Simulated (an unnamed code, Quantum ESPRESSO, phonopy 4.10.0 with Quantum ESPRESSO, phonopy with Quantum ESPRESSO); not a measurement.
## LiSc (Pm-3m): what a setting does to phonons from forces

Wanted: convergence of finite-displacement phonons of LiSc (Pm-3m).

Main program and level: Quantum ESPRESSO 7.5; DFT LDA, plane waves, GBRV ultrasoft pseudopotentials (first level).

The structure was built from a prototype and need not be the compound's stable phase.

## Step 1: The structure

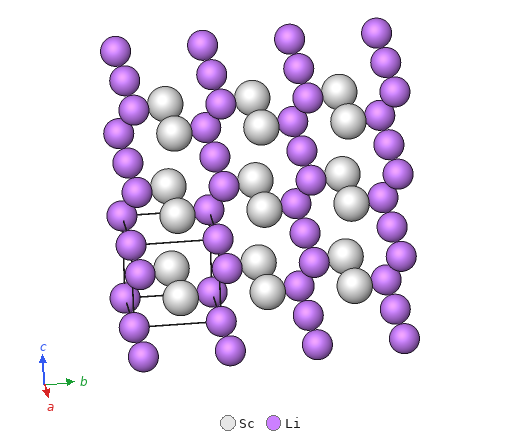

The starting structure, seen slightly off an axis (scandium white, lithium purple). 2×3×3 cells are drawn. Some periodic images of atoms are drawn too.

## Step 2: A first look

A cheap run with smearing and empty bands tells whether the crystal has a gap, which sets the smearing width and the k meshes later on.

This step: DFT LDA, scalar-relativistic, plane waves, PAW; PAW set soft_1 (unnamed code).

Contents of input.yaml:

```yaml
crystal:
  lattice:
    - [3.23133, 0.0, 0.0]
    - [0.0, 3.23133, 0.0]
    - [0.0, 0.0, 3.23133]
  atoms:
    - { symbol: Sc, position: [0.5, 0.5, 0.5] }
    - { symbol: Li, position: [0.0, 0.0, 0.0] }
kpoints:
  mp_grid: { grid: [6, 6, 6] }
hamiltonian:
  xc: lda
  pseudopotentials: { kind: paw, paw: { folder: soft_1 }, xc_functional: pbe }
scf:
  occupations: { method: gaussian, width: 0.1 }
output:
  forces: true
  stress: true
  eigenvalues: true
```

Started as:

```console
> dft run input.yaml --threads 4 --pin off --max-ram 9216MiB --backend cpu --events-out ev --progress --plain --runs-dir out
```

Numbers of over 12 decimals in the logs are rounded to 6 here.

The log of the run:

```text
Engine: dft, aarch64-unknown-linux-gnu
Pseudopotentials: kind: paw
Pseudopotential: Sc, paw, valence charge 11, recommended cutoff 420 eV (normal), soft_1/Sc.paw
Pseudopotential: Li, paw, valence charge 3, recommended cutoff 420 eV (normal), soft_1/Li.paw
Functional definition: SPW92
  exchange = slater_x
  correlation = pw_c
Crystal: 2 atoms, lattice volume = 33.740 Å³
Basis set: ecut = 420 eV, 691 PW (Γ)
Bands: 11, of which v1, the nominal top of the filled ones, is band 7 counted from 1 (6 counted from 0)
Symmetry: 48 space group operations
Space group: Pm-3m (ITA 221), of the structure as read, at distance tolerance 3.2e-5 Å
k-points: 20 of 216
Non-local potential: Sc, projectors of the file, l = 0: 3, l = 1: 2, l = 2: 3, l = 3: 1
Non-local potential: Li, projectors of the file, l = 0: 3, l = 1: 2, l = 2: 1
PAW form: soft (Blöchl's): semilocal exchange-correlation on the pseudo side does not see the compensation charge
[...]
E_ewald      = -939.772679
  E_core_change = 0.304923  (= ΣΔE_core)
  E_smearing   = -0.012879  (= −TS)
  E_closure    = 0.000000  (closes the sum)
  Σ components = -2290.059720   (vs F -2290.059720, Δ=0.00e0)
--- Forces (eV/Å), atoms counted from 1 ---
  atom   1  Sc     0.00000000     0.00000000     0.00000000
  atom   2  Li    -0.00000000     0.00000000     0.00000000
  max |Σ_I F_I| component: 3.03e-29 eV/Å
--- Stress (GPa, compression-positive) ---
        7.892702      -0.000000       0.000000
       -0.000000       7.892702       0.000000
        0.000000       0.000000       7.892702
  P = ⅓ Tr σ = 7.8927 GPa (78.927 kbar)
--- Band table (eV; the first three rows and the last of 20) ---
  k-point 0: bands = [... 3 lower, -20.0397, -20.0397, 2.8755, 7.5207, 7.5207, 10.8973, 10.8973, 10.8973]
  k-point 1: bands = [... 3 lower, -20.0339, -20.0339, 3.2471, 7.5532, 7.6569, 10.3771, 10.3771, 10.9308]
  k-point 2: bands = [... 3 lower, -20.0225, -20.0225, 4.1584, 7.3483, 7.9542, 9.6367, 9.6367, 10.9987]
  k-point 19: bands = [... 3 lower, -20.2278, -20.2278, 6.5952, 6.5952, 6.5952, 11.7884, 11.7884, 13.1819]
[key lines of the parts left out:]
SCF converged after 7 iterations
Free energy (F): -2290.059720 eV
Fermi energy:    7.609157 eV
```

Wall time 0.66 s (4 threads of Arm Neoverse V2, shared host); peak memory 0.25 GiB; 1 s of CPU time.

Worked out from the results:

```yaml
pressure: 7.893 GPa
volume_per_atom: 16.87 Å³
gap_on_the_k_mesh: 0 eV
```

No gap opens on this mesh, so smearing is kept; the start stands at 7.9 GPa.

## Step 3: The level's own cell, Quantum ESPRESSO LDA

A level has its own equilibrium cell, which is sought here. Plane waves with GBRV ultrasoft potentials: the basis doesn't move with the atoms and converges with the cutoff.

This step: DFT LDA, plane waves, GBRV ultrasoft pseudopotentials (Quantum ESPRESSO 7.5).

Contents of relax.py:

```python
import os
import numpy as np
from ase.io import read, write
from ase.calculators.espresso import Espresso, EspressoProfile
from ase.constraints import FixSymmetry
from ase.optimize import BFGS
from ase.filters import FrechetCellFilter

def calculator(label):
    return Espresso(profile=EspressoProfile(command='mpirun -n 4 pw.x -nk 4', pseudo_dir=os.path.abspath('pseudo')), directory=label,
                    pseudopotentials={'Sc': 'Sc.upf', 'Li': 'Li.upf'}, kpts=(14, 14, 14),
                    input_data=dict(ecutwfc=78.0, ecutrho=468.0, occupations='smearing', smearing='fd', degauss=0.00735, conv_thr=1e-10,
                                    mixing_beta=0.7, electron_maxstep=200, tprnfor=True, tstress=True, disk_io='none'))

atoms = read('POSCAR')
atoms.set_constraint(FixSymmetry(atoms, symprec=1e-3))
atoms.calc = calculator('relax')
opt = BFGS(FrechetCellFilter(atoms), trajectory='relax.traj')
if not opt.run(fmax=0.002, steps=80):
    raise RuntimeError('relaxation not converged')
print('cell', atoms.cell.cellpar().round(4), 'volume per atom', round(atoms.get_volume() / len(atoms), 4))
```

Contents of POSCAR:

```
Sc Li
 1.0000000000000000
     3.2313299999999998    0.0000000000000000    0.0000000000000000
     0.0000000000000000    3.2313299999999998    0.0000000000000000
     0.0000000000000000    0.0000000000000000    3.2313299999999998
 Sc  Li 
   1   1
Direct
  0.5000000000000000  0.5000000000000000  0.5000000000000000
  0.0000000000000000  0.0000000000000000  0.0000000000000000
```

Started as:

```console
> python relax.py
```

The log of the run:

```text
[clock times left out]
Step          Energy          fmax
BFGS:    0    -1477.076312        0.833633
BFGS:    1    -1477.104186        0.725822
BFGS:    2    -1477.196708        0.059041
BFGS:    3    -1477.197510        0.006614
BFGS:    4    -1477.197519        0.000954
cell [ 3.3971  3.3971  3.3971 90.     90.     90.    ] volume per atom 19.6024
```

Step by step:

| step | energy less that of the first step (eV) | volume (Å³) |
| --- | --- | --- |
| 1 | 0.0000 | 33.74 |
| 2 | -0.0279 | 34.35 |
| 3 | -0.1204 | 38.74 |
| 4 | -0.1212 | 39.15 |
| 5 | -0.1212 | 39.20 |

| conventional cell, symmetrised | before | after | change |
| --- | --- | --- | --- |
| a (Å) | 3.231 | 3.397 | +5.1 % |
| b (Å) | 3.231 | 3.397 | +5.1 % |
| c (Å) | 3.231 | 3.397 | +5.1 % |
| volume (Å³/atom) | 16.87 | 19.60 | +16.2 % |

The relaxed structure:

```xyz
2
Lattice="3.3971 0.0000 0.0000 0.0000 3.3971 0.0000 0.0000 0.0000 3.3971" Properties=species:S:1:pos:R:3 pbc="T T T"
Sc    1.6986    1.6986    1.6986
Li    0.0000    0.0000    0.0000
```

Numbers from this step:

```yaml
volume_per_atom: 19.60 Å³
```

The cutoff is raised for this step, since the stress converges more slowly than the forces and a low one would shrink the cell.

## Step 4: Forces on displaced atoms, cutoff 58 Ry

At the zone centre all cells move alike, so single atoms of the unit cell are moved, by 0.02 Å along the few directions that symmetry leaves unlike.

Contents of forces.py:

```python
import os
import numpy as np
from ase.io import read, write
from ase.calculators.espresso import Espresso, EspressoProfile
from glob import glob

def calculator(label):
    return Espresso(profile=EspressoProfile(command='mpirun -n 4 pw.x -nk 4', pseudo_dir=os.path.abspath('pseudo')), directory=label,
                    pseudopotentials={'Sc': 'Sc.upf', 'Li': 'Li.upf'}, kpts=(14, 14, 14),
                    input_data=dict(ecutwfc=58.0, ecutrho=348.0, occupations='smearing', smearing='fd', degauss=0.00735, conv_thr=1e-10,
                                    mixing_beta=0.7, electron_maxstep=200, tprnfor=True, tstress=False, disk_io='none'))

forces = []
for name in sorted(glob('POSCAR-*')):
    atoms = read(name, format='vasp')
    atoms.calc = calculator(name.replace('POSCAR', 'disp'))
    forces.append(atoms.get_forces())
    print(name, 'energy', round(atoms.get_potential_energy(), 6), 'eV  largest force', round(float(abs(forces[-1]).max()), 5), 'eV/A', flush=True)
np.save('forces.npy', np.array(forces))
```

Contents of POSCAR:

```
Sc Li
 1.0000000000000000
     3.3971399000000013    0.0000000000000000    0.0000000000000000
     0.0000000000000000    3.3971399000000013    0.0000000000000000
     0.0000000000000000    0.0000000000000000    3.3971399000000013
 Sc  Li 
   1   1
Direct
  0.5000000000000000  0.5000000000000000  0.5000000000000000
  0.0000000000000000  0.0000000000000000  0.0000000000000000
```

Contents of displace.py:

```python
import phonopy
from phonopy.interface.calculator import read_crystal_structure, write_supercells_with_displacements

cell, info = read_crystal_structure('POSCAR', interface_mode='vasp')
ph = phonopy.Phonopy(cell, supercell_matrix=[1, 1, 1], primitive_matrix='P')
ph.generate_displacements(distance=0.02)
write_supercells_with_displacements('vasp', ph.supercell, ph.supercells_with_displacements)
ph.save('phonopy_disp.yaml')
print(len(ph.supercells_with_displacements), 'displaced supercells of', len(ph.supercell), 'atoms')
```

Started as:

```console
> python displace.py
> python forces.py
```

The log of the run:

```text
POSCAR-001 energy -1477.195836 eV  largest force 0.06082 eV/A
POSCAR-002 energy -1477.195869 eV  largest force 0.06077 eV/A
```

The largest force component is 0.061 eV/Å. The forces are taken at 58 Ry, well under the cutoff of the relaxation, so they carry a larger basis error.

## Step 5: From forces to phonons, cutoff 58 Ry

Forces over shifts give the constants, symmetry fills in the rest, and the drift of the forces is removed so that the acoustic modes vanish at Γ.

Contents of phonons.py:

```python
import numpy as np
import phonopy

ph = phonopy.load('phonopy_disp.yaml', produce_fc=False, is_nac=False)
f = np.load('forces.npy')
ph.forces = f - f.mean(axis=1, keepdims=True)
ph.produce_force_constants()
ph.symmetrize_force_constants()
ph.run_qpoints([[0, 0, 0]])
print('THz', np.round(ph.qpoints.frequencies[0], 3))
ph.set_irreps([0, 0, 0], degeneracy_tolerance=0.05)
ph.show_irreps()
```

Started as:

```console
> python phonons.py
```

The log of the run:

```text
THz [-0.     0.     0.    11.115 11.115 11.115]

-------------------------------
  Irreducible representations
-------------------------------
q-point: [0. 0. 0.]
Point group: m-3m
Point group at q-point: m-3m

Original rotation matrices:

     1         2         3         4         5         6
 --------  --------  --------  --------  --------  --------
  1  0  0  -1  0  0   0 -1  0   0  1  0  -1  0  0   1  0  0
  0  1  0   0 -1  0   1  0  0  -1  0  0   0 -1  0   0  1  0
  0  0  1   0  0 -1   0  0  1   0  0 -1   0  0  1   0  0 -1

     7         8         9        10        11        12
 --------  --------  --------  --------  --------  --------
  0  1  0   0 -1  0   1  0  0  -1  0  0   0 -1  0   0  1  0
 -1  0  0   1  0  0   0 -1  0   0  1  0  -1  0  0   1  0  0
  0  0  1   0  0 -1   0  0 -1   0  0  1   0  0 -1   0  0  1

    13        14        15        16        17        18
 --------  --------  --------  --------  --------  --------
 -1  0  0   1  0  0   0  1  0   0 -1  0   0  0  1   0  0 -1
  0  1  0   0 -1  0   1  0  0  -1  0  0   1  0  0  -1  0  0
  0  0 -1   0  0  1   0  0 -1   0  0  1   0  1  0   0 -1  0

    19        20        21        22        23        24
 --------  --------  --------  --------  --------  --------
  0  0  1   0  0 -1   0  0  1   0  0 -1   0  0  1   0  0 -1
  0 -1  0   0  1  0  -1  0  0   1  0  0   0  1  0   0 -1  0
  1  0  0  -1  0  0   0 -1  0   0  1  0  -1  0  0   1  0  0

    25        26        27        28        29        30
 --------  --------  --------  --------  --------  --------
  0  0 -1   0  0  1   0  0 -1   0  0  1   0  0 -1   0  0  1
  1  0  0  -1  0  0   0 -1  0   0  1  0  -1  0  0   1  0  0
  0 -1  0   0  1  0  -1  0  0   1  0  0   0  1  0   0 -1  0

    31        32        33        34        35        36
 --------  --------  --------  --------  --------  --------
  0  0 -1   0  0  1   0  1  0   0 -1  0   1  0  0  -1  0  0
[...]
37        38        39        40        41        42
 --------  --------  --------  --------  --------  --------
[...]
43        44        45        46        47        48
 --------  --------  --------  --------  --------  --------
[...]
Transformation matrix:

 1.000  0.000  0.000
 0.000  1.000  0.000
 0.000  0.000  1.000

Rotation matrices after transformation matrix:

     E         i        C4        S4       C4^2       sgh
 --------  --------  --------  --------  --------  --------
[...]
C4        S4       C4^2       sgh       C2        sgd
 --------  --------  --------  --------  --------  --------
[...]
C4^2       sgh       C2        sgd       C3        S6
 --------  --------  --------  --------  --------  --------
[...]
C2        sgd       C3        S6        C4        S4
 --------  --------  --------  --------  --------  --------
[...]
C3        S6        C2        sgd       C3        S6
 --------  --------  --------  --------  --------  --------
[...]
C4        S4        C3        S6        C4        S4
 --------  --------  --------  --------  --------  --------
[...]
0  1  0   0 -1  0   0  0  1   0  0 -1   0  0  1   0  0 -1
  1  0  0  -1  0  0   1  0  0  -1  0  0   0 -1  0   0  1  0

    C3        S6        C2        sgd       C3        S6
 --------  --------  --------  --------  --------  --------
  0 -1  0   0  1  0  -1  0  0   1  0  0   0 -1  0   0  1  0
  0  0  1   0  0 -1   0  0  1   0  0 -1   0  0 -1   0  0  1
 -1  0  0   1  0  0   0  1  0   0 -1  0   1  0  0  -1  0  0

    C2        sgd       C3        S6        C4        S4
 --------  --------  --------  --------  --------  --------
 -1  0  0   1  0  0   0  1  0   0 -1  0   1  0  0  -1  0  0
  0  0 -1   0  0  1   0  0 -1   0  0  1   0  0 -1   0  0  1
  0 -1  0   0  1  0  -1  0  0   1  0  0   0  1  0   0 -1  0

Character table:

  1 (  -0.000): T1u
    ( 3,   0.0) ( 3, 180.0) ( 1,   0.0) ( 1, 180.0) ( 1, 180.0) ( 1,   0.0)
    ( 1,   0.0) ( 1, 180.0) ( 1, 180.0) ( 1,   0.0) ( 1, 180.0) ( 1,   0.0)
    ( 1, 180.0) ( 1,   0.0) ( 1, 180.0) ( 1,   0.0) ( 0,   0.0) ( 0,   0.0)
    ( 1, 180.0) ( 1,   0.0) ( 0,   0.0) ( 0,   0.0) ( 1,   0.0) ( 1, 180.0)
    ( 0,   0.0) ( 0,   0.0) ( 1, 180.0) ( 1,   0.0) ( 0,   0.0) ( 0,   0.0)
    ( 1,   0.0) ( 1, 180.0) ( 0,   0.0) ( 0,   0.0) ( 1,   0.0) ( 1, 180.0)
    ( 0,   0.0) ( 0,   0.0) ( 1, 180.0) ( 1,   0.0) ( 0,   0.0) ( 0,   0.0)
    ( 1, 180.0) ( 1,   0.0) ( 0,   0.0) ( 0,   0.0) ( 1,   0.0) ( 1, 180.0)

  4 (  11.115): T1u
    ( 3,   0.0) ( 3, 180.0) ( 1,   0.0) ( 1, 180.0) ( 1, 180.0) ( 1,   0.0)
    ( 1,   0.0) ( 1, 180.0) ( 1, 180.0) ( 1,   0.0) ( 1, 180.0) ( 1,   0.0)
    ( 1, 180.0) ( 1,   0.0) ( 1, 180.0) ( 1,   0.0) ( 0,   0.0) ( 0,   0.0)
    ( 1, 180.0) ( 1,   0.0) ( 0,   0.0) ( 0,   0.0) ( 1,   0.0) ( 1, 180.0)
    ( 0,   0.0) ( 0,   0.0) ( 1, 180.0) ( 1,   0.0) ( 0,   0.0) ( 0,   0.0)
    ( 1,   0.0) ( 1, 180.0) ( 0,   0.0) ( 0,   0.0) ( 1,   0.0) ( 1, 180.0)
    ( 0,   0.0) ( 0,   0.0) ( 1, 180.0) ( 1,   0.0) ( 0,   0.0) ( 0,   0.0)
    ( 1, 180.0) ( 1,   0.0) ( 0,   0.0) ( 0,   0.0) ( 1,   0.0) ( 1, 180.0)
```

Worked out from the results:

```yaml
highest_optical_zone_centre_mode_no_lo_to_term: 370.8 cm⁻¹
lowest_optical_zone_centre_mode: 370.8 cm⁻¹
```

No LO-TO term; unit eigenvectors of the mass-weighted matrix. The modes at Γ (shares of kinetic energy by element, %):

| mode | frequency (cm⁻¹) | symmetry | Sc % | Li % |
| --- | --- | --- | --- | --- |
| 1 | 0.0 | T1u | 87 | 13 |
| 2 | 0.0 | T1u | 87 | 13 |
| 3 | 0.0 | T1u | 87 | 13 |
| 4 | 370.8 | T1u | 13 | 87 |
| 5 | 370.8 | T1u | 13 | 87 |
| 6 | 370.8 | T1u | 13 | 87 |

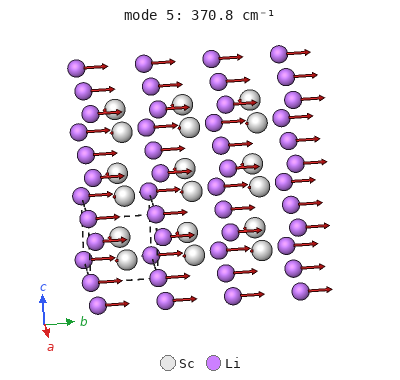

Displacement patterns of mode 5 at Γ; arrows are exaggerated. 2×3×3 cells are drawn. Some periodic images of atoms are drawn too.

The lowest optical mode at Γ lies at 371 cm⁻¹.

## Step 6: Displaced cells, cutoff 18 Ry

The cutoff sets the plane-wave basis or, with atomic orbitals, the real-space grid on which the energy ripples as atoms move; second derivatives magnify both errors, so it is scanned.

Changes to forces.py since step 4:

```diff
@@ -8,4 +8,4 @@
     return Espresso(profile=EspressoProfile(command='mpirun -n 4 pw.x -nk 4', pseudo_dir=os.path.abspath('pseudo')), directory=label,
-                    pseudopotentials={'Sc': 'Sc.upf', 'Li': 'Li.upf'}, kpts=(14, 14, 14),
-                    input_data=dict(ecutwfc=58.0, ecutrho=348.0, occupations='smearing', smearing='fd', degauss=0.00735, conv_thr=1e-10,
+                    pseudopotentials={'Sc': 'Sc.upf', 'Li': 'Li.upf'}, kpts=(12, 12, 12),
+                    input_data=dict(ecutwfc=18.0, ecutrho=108.0, occupations='smearing', smearing='fd', degauss=0.00735, conv_thr=1e-10,
                                     mixing_beta=0.7, electron_maxstep=200, tprnfor=True, tstress=False, disk_io='none'))
```

POSCAR is that of step 4.

displace.py is that of step 4.

Started as:

```console
> python displace.py
> python forces.py
```

The log of the run:

```text
POSCAR-001 energy -1475.723686 eV  largest force 0.06486 eV/A
POSCAR-002 energy -1475.723598 eV  largest force 0.06502 eV/A
```

The largest force component is 0.065 eV/Å.

## Step 7: Force constants by phonopy, cutoff 18 Ry

phonons.py is that of step 5.

Started as:

```console
> python phonons.py
```

The log of the run:

```text
THz [-0.    -0.     0.    11.489 11.489 11.489]

-------------------------------
  Irreducible representations
-------------------------------
q-point: [0. 0. 0.]
Point group: m-3m
Point group at q-point: m-3m

Original rotation matrices:

     1         2         3         4         5         6
 --------  --------  --------  --------  --------  --------
  1  0  0  -1  0  0   0 -1  0   0  1  0  -1  0  0   1  0  0
  0  1  0   0 -1  0   1  0  0  -1  0  0   0 -1  0   0  1  0
  0  0  1   0  0 -1   0  0  1   0  0 -1   0  0  1   0  0 -1

     7         8         9        10        11        12
 --------  --------  --------  --------  --------  --------
[...]
13        14        15        16        17        18
 --------  --------  --------  --------  --------  --------
[...]
37        38        39        40        41        42
[...]
43        44        45        46        47        48
[...]
Transformation matrix:

 1.000  0.000  0.000
 0.000  1.000  0.000
 0.000  0.000  1.000

[...]
C4        S4       C4^2       sgh       C2        sgd
[...]
C4^2       sgh       C2        sgd       C3        S6
[...]
C2        sgd       C3        S6        C4        S4
[...]
C3        S6        C2        sgd       C3        S6
[...]
C4        S4        C3        S6        C4        S4
[...]
C3        S6        C2        sgd       C3        S6
 --------  --------  --------  --------  --------  --------
[...]
C2        sgd       C3        S6        C4        S4
 --------  --------  --------  --------  --------  --------
[...]
0  0 -1   0  0  1   0  0 -1   0  0  1   0  0 -1   0  0  1
  0 -1  0   0  1  0  -1  0  0   1  0  0   0  1  0   0 -1  0

Character table:

  1 (  -0.000): T1u
    ( 3,   0.0) ( 3, 180.0) ( 1,   0.0) ( 1, 180.0) ( 1, 180.0) ( 1,   0.0)
    ( 1,   0.0) ( 1, 180.0) ( 1, 180.0) ( 1,   0.0) ( 1, 180.0) ( 1,   0.0)
    ( 1, 180.0) ( 1,   0.0) ( 1, 180.0) ( 1,   0.0) ( 0,   0.0) ( 0,   0.0)
[...]
4 (  11.489): T1u
[...]
( 0,   0.0) ( 0,   0.0) ( 1, 180.0) ( 1,   0.0) ( 0,   0.0) ( 0,   0.0)
    ( 1, 180.0) ( 1,   0.0) ( 0,   0.0) ( 0,   0.0) ( 1,   0.0) ( 1, 180.0)
```

The highest optical mode goes from 371 cm⁻¹ in the first run to 383 cm⁻¹ in the same cell.

## Step 8: Side by side: Quantum ESPRESSO LDA GBRV ultrasoft 58 (own cell) and Quantum ESPRESSO LDA GBRV ultrasoft 18

Both runs label their modes, so like is set beside like.

Numbers from this step:

```yaml
root_mean_square_difference: 12.45 cm⁻¹
largest_difference: 12.45 cm⁻¹
```

Optical modes, paired by symmetry label. Frequencies side by side, by row:

| q (reciprocal lattice) | mode | Quantum ESPRESSO LDA GBRV ultrasoft 58 (own cell) (cm⁻¹) | Quantum ESPRESSO LDA GBRV ultrasoft 18 (cm⁻¹) |
| --- | --- | --- | --- |
| 0 0 0 | 4 | 370.8 | 383.2 |
| 0 0 0 | 5 | 370.8 | 383.2 |
| 0 0 0 | 6 | 370.8 | 383.2 |

The largest difference on the solved modes is 12.4 cm⁻¹, 3.4 % of the first level's highest frequency, on a mode that goes from 371 to 383 cm⁻¹.

## Step 9: Forces on displaced atoms, cutoff 27 Ry

Changes to forces.py since step 6:

```diff
@@ -9,3 +9,3 @@
                     pseudopotentials={'Sc': 'Sc.upf', 'Li': 'Li.upf'}, kpts=(12, 12, 12),
-                    input_data=dict(ecutwfc=18.0, ecutrho=108.0, occupations='smearing', smearing='fd', degauss=0.00735, conv_thr=1e-10,
+                    input_data=dict(ecutwfc=27.0, ecutrho=162.0, occupations='smearing', smearing='fd', degauss=0.00735, conv_thr=1e-10,
                                     mixing_beta=0.7, electron_maxstep=200, tprnfor=True, tstress=False, disk_io='none'))
```

POSCAR is that of step 6.

displace.py is that of step 6.

Started as:

```console
> python displace.py
> python forces.py
```

The log of the run:

```text
POSCAR-001 energy -1477.134183 eV  largest force 0.06078 eV/A
POSCAR-002 energy -1477.134074 eV  largest force 0.06059 eV/A
```

The largest force component is 0.061 eV/Å.

(Part 1 of 2 ends here.)

[Host names and launcher messages were left out of these logs when they were recorded.]

[Logs are printed without paths, hosts, clocks, repeated set-up lines and the standing remarks that a program may print on its own settings, such as how far it seeks lower states.]

[Hosts, paths, dates, database ids (printed as entryN), source tags and the programs' standing remarks are cut or masked in the printed files.]
